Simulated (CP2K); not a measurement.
# AM1 run of C2H6Cl2Si (dichlorodimethylsilane)

What is the vertical ionisation energy of C2H6Cl2Si (dichlorodimethylsilane) at AM1? 

Program for the calculation: CP2K 2026.2.

3 further runs of the same task are left out: 1 that didn't finish, 2 set aside as unsound or not needed.

### 1 The system as given

C2H6Cl2Si has 11 atoms, charge 0, and is taken as a singlet. As SMILES, `C[Si](C)(Cl)Cl`. The coordinates come from a PBE0-D4/def2-TZVP relaxation.

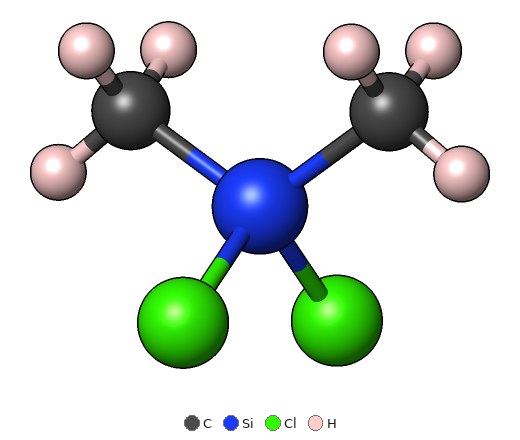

Viewed from a chosen angle; carbon dark grey, silicon blue, chlorine green, hydrogen pink.

### 2 A single-point energy at AM1

The input, calc.inp:

```
&FORCE_EVAL
   METHOD Quickstep
   &DFT
      &QS
         METHOD AM1
         EPS_DEFAULT 1.0E-10
         &SE
            &COULOMB
               CUTOFF [angstrom] 50
               RC_RANGE [angstrom] 0
            &END COULOMB
            &EXCHANGE
               CUTOFF [angstrom] 50
               RC_RANGE [angstrom] 0
            &END EXCHANGE
         &END SE
      &END QS
      &POISSON
         PERIODIC NONE
         POISSON_SOLVER ANALYTIC
      &END POISSON
      &SCF
         SCF_GUESS ATOMIC
         EPS_SCF 1.0E-07
         MAX_SCF 150
         ADDED_MOS 2
         &DIAGONALIZATION
            ALGORITHM STANDARD
         &END DIAGONALIZATION
         &MIXING
            METHOD DIRECT_P_MIXING
            ALPHA 0.4
         &END MIXING
      &END SCF
      &PRINT
         &MOMENTS
            PERIODIC F
            REFERENCE COM
            MAX_MOMENT 1
         &END MOMENTS
         &MO ON
            ENERGIES T
            OCCUPATION_NUMBERS T
            NDIGITS 6
            &EACH
               QS_SCF 0
            &END EACH
            ADD_LAST NUMERIC
         &END MO
         &HIRSHFELD OFF
         &END HIRSHFELD
      &END PRINT
   &END DFT
   &SUBSYS
      &CELL
         ABC 12.5 12.1 12
         PERIODIC NONE
      &END CELL
      &COORD
         C     -1.474780     0.260330     0.569630
         Si     0.049440     0.400780    -0.470390
         C      1.413930    -0.753620     0.009340
         Cl    -0.457830     0.039560    -2.432040
         Cl     0.750400     2.332220    -0.351670
         H     -1.240880     0.476080     1.614990
         H     -2.234960     0.966850     0.231850
         H     -1.886320    -0.749770     0.503510
         H      1.724400    -0.565080     1.039920
         H      2.278000    -0.616910    -0.643230
         H      1.078600    -1.790430    -0.071900
      &END COORD
      &TOPOLOGY
         &CENTER_COORDINATES
         &END CENTER_COORDINATES
      &END TOPOLOGY
   &END SUBSYS
&END FORCE_EVAL

&GLOBAL
   PROJECT_NAME calc
   RUN_TYPE ENERGY
   PRINT_LEVEL MEDIUM
&END GLOBAL
```

The run is started by

```console
$ OMP_NUM_THREADS=1 cp2k.psmp -i calc.inp > calc.out 2>&1
```

The log of the run:

```text
CP2K| version string:                                       CP2K version 2026.2
 CP2K| Input file name                                                  calc.inp

 GLOBAL| Basis set file name                                           BASIS_SET
 GLOBAL| Potential file name                                           POTENTIAL
 GLOBAL| Coordinate file name                                      __STD_INPUT__
 GLOBAL| Method name                                                        CP2K
 GLOBAL| Project name                                                       calc
 GLOBAL| Run type                                                         ENERGY
 GLOBAL| FFT library                                                       FFTW3
 GLOBAL| Diagonalization library                                       ScaLAPACK
 GLOBAL| Global print level                                               MEDIUM
 GLOBAL| Total number of message passing processes                             1
 GLOBAL| Number of threads for this process                                    1
 GLOBAL| CPU model name                                                  UNKNOWN

 CELL| Volume [angstrom^3]:                                          1815.000000
 CELL| Vector a [angstrom]:      12.500     0.000     0.000   |a| =    12.500000
 CELL| Vector b [angstrom]:       0.000    12.100     0.000   |b| =    12.100000
 CELL| Vector c [angstrom]:       0.000     0.000    12.000   |c| =    12.000000
 CELL| Angle (b,c), alpha [degree]:                                    90.000000
 CELL| Angle (a,c), beta  [degree]:                                    90.000000
 CELL| Angle (a,b), gamma [degree]:                                    90.000000
 CELL| Numerically orthorhombic:                                             YES
 CELL| Periodicity                                                          NONE

 GENERATE|  Preliminary Number of Bonds generated:                             0
 GENERATE|  Achieved consistency in connectivity generation.

                                   2008 - 2015

 SEMIEMPIRICAL|                             Coulomb Integral cutoff/taper values
 SEMIEMPIRICAL| Cutoff [a.u.]                                             94.486
 SEMIEMPIRICAL| Taper  [a.u.]                                             94.486
 SEMIEMPIRICAL| Range  [a.u.]                                              0.000

 SEMIEMPIRICAL|                            Exchange Integral cutoff/taper values
 SEMIEMPIRICAL| Cutoff [a.u.]                                             94.486
 SEMIEMPIRICAL| Taper  [a.u.]                                             94.486
 SEMIEMPIRICAL| Range  [a.u.]                                              0.000

 ATOMIC KIND INFORMATION

  1. Atomic kind: C                                     Number of atoms:       2

     Orbital Basis Set                                             Carbon_STO-6G

       Number of orbital shell sets:                                           2
       Number of orbital shells:                                               2
       Number of primitive Cartesian functions:                               12
       Number of Cartesian basis functions:                                    4
       Number of spherical basis functions:                                    4
       Norm type:                                                              2

     AE Potential information for                                         Carbon
       Gaussian exponent of the core charge distribution:               3.373250
       Electronic configuration (s p d ...):                       2   2   0   0

  2. Atomic kind: Si                                    Number of atoms:       1

     Orbital Basis Set                                            Silicon_STO-6G

       Number of orbital shell sets:                                           2
       Number of orbital shells:                                               2
       Number of primitive Cartesian functions:                               12
       Number of Cartesian basis functions:                                    4
       Number of spherical basis functions:                                    4
       Norm type:                                                              2

     AE Potential information for                                        Silicon
       Gaussian exponent of the core charge distribution:               1.623245
       Electronic configuration (s p d ...):                       2   2   0   0

  3. Atomic kind: Cl                                    Number of atoms:       2

     Orbital Basis Set                                           Chlorine_STO-6G

       Number of orbital shell sets:                                           2
       Number of orbital shells:                                               2
       Number of primitive Cartesian functions:                               12
       Number of Cartesian basis functions:                                    4
       Number of spherical basis functions:                                    4
       Norm type:                                                              2

     AE Potential information for                                       Chlorine
       Gaussian exponent of the core charge distribution:               2.040608
       Electronic configuration (s p d ...):                       2   5   0   0

  4. Atomic kind: H                                     Number of atoms:       6

     Orbital Basis Set                                           Hydrogen_STO-6G

       Number of orbital shell sets:                                           1
       Number of orbital shells:                                               1
       Number of primitive Cartesian functions:                                6
       Number of Cartesian basis functions:                                    1
       Number of spherical basis functions:                                    1
       Norm type:                                                              2

     AE Potential information for                                       Hydrogen
       Gaussian exponent of the core charge distribution:              12.500000
       Electronic configuration (s p d ...):                       1   0   0   0

 MOLECULE KIND INFORMATION

 All atoms are their own molecule, skipping detailed information

 TOTAL NUMBERS AND MAXIMUM NUMBERS

  Total number of            - Atomic kinds:                                   4
                             - Atoms:                                         11
                             - Shell sets:                                    16
                             - Shells:                                        16
                             - Primitive Cartesian functions:                 96
                             - Cartesian basis functions:                     26
                             - Spherical basis functions:                     26

  Maximum angular momentum of the orbital basis functions:                     1

 MODULE QUICKSTEP: ATOMIC COORDINATES IN ANGSTROM

   Atom Kind Element         X             Y             Z       Z(eff)     Mass
      1    1 C     6      4.753700      6.039435      6.978155   4.0000  12.0107
      2    2 Si   14      6.277920      6.179885      5.938135   4.0000  28.0855
      3    1 C     6      7.642410      5.025485      6.417865   4.0000  12.0107
      4    3 Cl   17      5.770650      5.818665      3.976485   7.0000  35.4530
      5    3 Cl   17      6.978880      8.111325      6.056855   7.0000  35.4530
      6    4 H     1      4.987600      6.255185      8.023515   1.0000   1.0079
      7    4 H     1      3.993520      6.745955      6.640375   1.0000   1.0079
      8    4 H     1      4.342160      5.029335      6.912035   1.0000   1.0079
      9    4 H     1      7.952880      5.214025      7.448445   1.0000   1.0079
     10    4 H     1      8.506480      5.162195      5.765295   1.0000   1.0079
     11    4 H     1      7.307080      3.988675      6.336625   1.0000   1.0079

 SCF PARAMETERS         Density guess:                                    ATOMIC
                        --------------------------------------------------------
                        max_scf:                                             150
                        max_scf_history:                                       0
                        max_diis:                                              4
                        --------------------------------------------------------
                        eps_scf:                                        1.00E-07
                        eps_scf_history:                                0.00E+00
                        eps_diis:                                       1.00E-01
                        eps_eigval:                                     1.00E-05
                        --------------------------------------------------------
                        level_shift [a.u.]:                             0.000000
                        added MOs                                         2    0
                        --------------------------------------------------------
                        Mixing method:                           DIRECT_P_MIXING
                        --------------------------------------------------------
                        No outer SCF

 PW_GRID| Information for grid number                                          1
 PW_GRID| Cutoff [a.u.]                                                      1.0
 PW_GRID| spherical cutoff:                                                   NO
 PW_GRID|   Bounds   1             -6       5                Points:          12
 PW_GRID|   Bounds   2             -6       5                Points:          12
 PW_GRID|   Bounds   3             -6       5                Points:          12
 PW_GRID| Volume element (a.u.^3)   7.088         Volume (a.u.^3)     12248.2273
 PW_GRID| Grid span                                                    FULLSPACE

 POISSON| Solver                                                        ANALYTIC
 POISSON| Periodicity                                                       NONE

 Extrapolation method: initial_guess

 Number of electrons:                                                         32
 Number of occupied orbitals:                                                 16
 Number of molecular orbitals:                                                18

 Number of orbital functions:                                                 26
 Number of independent orbital functions:                                     26

 SCF WAVEFUNCTION OPTIMIZATION

  Step     Update method      Time    Convergence         Total energy    Change
  ------------------------------------------------------------------------------
     1 P_Mix/Diag. 0.40E+00    0.0     0.81879693       -37.0431136648 -3.70E+01
     2 P_Mix/Diag. 0.40E+00    0.0     0.49936359       -39.0447506292 -2.00E+00
     3 P_Mix/Diag. 0.40E+00    0.0     0.30209003       -40.5158592007 -1.47E+00
     4 P_Mix/Diag. 0.40E+00    0.0     0.18241850       -41.5007476049 -9.85E-01
     5 P_Mix/Diag. 0.40E+00    0.0     0.11931969       -42.1307647278 -6.30E-01
     6 P_Mix/Diag. 0.40E+00    0.0     0.08381093       -42.5240225513 -3.93E-01
     7 DIIS/Diag.  0.85E-02    0.0     0.13130650       -42.7661153406 -2.42E-01
     8 P_Mix/Diag. 0.40E+00    0.0     0.00166485       -43.1417497596 -3.76E-01
     9 DIIS/Diag.  0.12E-03    0.0     0.00131601       -43.1417527865 -3.03E-06
    10 DIIS/Diag.  0.22E-03    0.0     0.00059373       -43.1417598181 -7.03E-06
    11 DIIS/Diag.  0.35E-03    0.0     0.00034823       -43.1417581147  1.70E-06
    12 DIIS/Diag.  0.28E-03    0.0     0.00016060       -43.1417592356 -1.12E-06
    13 DIIS/Diag.  0.31E-03    0.0     0.00152134       -43.1417587474  4.88E-07
    14 DIIS/Diag.  0.50E-05    0.0     0.00002753       -43.1417610938 -2.35E-06
    15 DIIS/Diag.  0.11E-05    0.0     0.00000576       -43.1417610943 -4.56E-10
    16 DIIS/Diag.  0.45E-06    0.0     0.00000225       -43.1417610943 -4.43E-11
    17 DIIS/Diag.  0.70E-07    0.0     0.00000014       -43.1417610943 -4.79E-12
    18 DIIS/Diag.  0.45E-07    0.0     0.00000008       -43.1417610943 -4.97E-14

  *** SCF run converged in    18 steps ***

  Core-core repulsion energy [eV]:                           2165.88093602788786
  Core Hamiltonian energy [eV]:                             -1899.81721047204951
  Two-electron integral energy [eV]:                        -2880.02149388167118
  Electronic energy [eV]:                                   -3339.82795741288464

  Total energy [eV]:                                        -1173.94702138499702

  Atomic reference energy [eV]:                              1169.00036010381723
  Heat of formation [kcal/mol]:                              -114.07272812081334

 MO| EIGENVALUES AND OCCUPATION NUMBERS
 MO|
 MO|  Index      Eigenvalue [a.u.]        Eigenvalue [eV]             Occupation
 MO|      1              -1.358960             -36.979193               2.000000
 MO|      2              -1.354324             -36.853022               2.000000
 MO|      3              -1.098410             -29.889248               2.000000
 MO|      4              -1.081105             -29.418358               2.000000
 MO|      5              -0.634114             -17.255117               2.000000
 MO|      6              -0.586820             -15.968197               2.000000
 MO|      7              -0.546657             -14.875290               2.000000
 MO|      8              -0.536986             -14.612133               2.000000
 MO|      9              -0.516082             -14.043312               2.000000
 MO|     10              -0.493525             -13.429505               2.000000
 MO|     11              -0.491519             -13.374912               2.000000
 MO|     12              -0.491166             -13.365304               2.000000
 MO|     13              -0.458323             -12.471610               2.000000
 MO|     14              -0.449051             -12.219293               2.000000
 MO|     15              -0.436198             -11.869553               2.000000
 MO|     16              -0.417333             -11.356216               2.000000
 MO|     17              -0.022962              -0.624827               0.000000
 MO|     18              -0.018067              -0.491620               0.000000
 MO| Sum:                                                              32.000000
 MO| E(Fermi):           -0.417333 a.u.        -11.356216 eV
 MO| Band gap:            0.394371 a.u.         10.731390 eV

 POPULATION ANALYSIS

  # Atom   Element   Kind        Atomic population                    Net charge
       1      C         1                 4.578131                     -0.578131
       3      C         1                 4.578131                     -0.578131
       2      Si        2                 2.818603                      1.181397
       4      Cl        3                 7.333805                     -0.333805
       5      Cl        3                 7.333807                     -0.333807
       6      H         4                 0.894369                      0.105631
       7      H         4                 0.890019                      0.109981
       8      H         4                 0.894374                      0.105626
       9      H         4                 0.894370                      0.105630
      10      H         4                 0.890019                      0.109981
      11      H         4                 0.894372                      0.105628
 # Total charge                          32.000000                      0.000000

 SE_DIPOLE| Dipole type                                             non-periodic
 SE_DIPOLE| Moment [a.u.]           0.08251387       0.66896104      -0.78513495
 SE_DIPOLE| Moment [Debye]          0.20972932       1.70032921      -1.99561379
 SE_DIPOLE| Derivative [a.u.]       0.00000000       0.00000000       0.00000000

 ENERGY| Total FORCE_EVAL ( QS ) energy [hartree]            -43.141761094305643

 MEMORY| Estimated peak process memory [MiB]                                 138

 -------------------------------------------------------------------------------
 ----                             MULTIGRID INFO                            ----
 -------------------------------------------------------------------------------
 total grid count     :          1806              cutoff [a.u.]            1.00

 -------------------------------------------------------------------------------
 -                                                                             -
 -                                T I M I N G                                  -
 -                                                                             -
 -------------------------------------------------------------------------------
 SUBROUTINE                       CALLS  ASD         SELF TIME        TOTAL TIME
                                MAXIMUM       AVERAGE  MAXIMUM  AVERAGE  MAXIMUM
 CP2K                                 1  1.0    0.003    0.003    0.039    0.039
 qs_energies                          1  2.0    0.000    0.000    0.031    0.031
 scf_env_do_scf                       1  3.0    0.000    0.000    0.030    0.030
 scf_env_do_scf_inner_loop           18  4.0    0.001    0.001    0.030    0.030
 qs_scf_new_mos                      18  5.0    0.000    0.000    0.021    0.021
 calculate_dm_sparse                 18  6.0    0.000    0.000    0.012    0.012
 cp_dbcsr_plus_fm_fm_t               18  7.0    0.000    0.000    0.012    0.012
 dbcsr_multiply_generic              18  8.0    0.001    0.001    0.009    0.009
 qs_ks_update_qs_env                 18  5.0    0.000    0.000    0.007    0.007
 rebuild_ks_matrix                   18  6.0    0.000    0.000    0.006    0.006
 build_se_fock_matrix                18  7.0    0.000    0.000    0.006    0.006
 build_fock_matrix_coulomb           18  8.0    0.001    0.001    0.005    0.005
 make_m2s                            36  9.0    0.000    0.000    0.004    0.004
 qs_init_subsys                       1  2.0    0.001    0.001    0.003    0.003
 dbcsr_finalize                     319 10.2    0.001    0.001    0.003    0.003
 -------------------------------------------------------------------------------

 -------------------------------------------------------------------------------
```

It took 0.3 s on 1 thread of Arm Neoverse V1, shared host.

(Continued in part 2 of 2.)
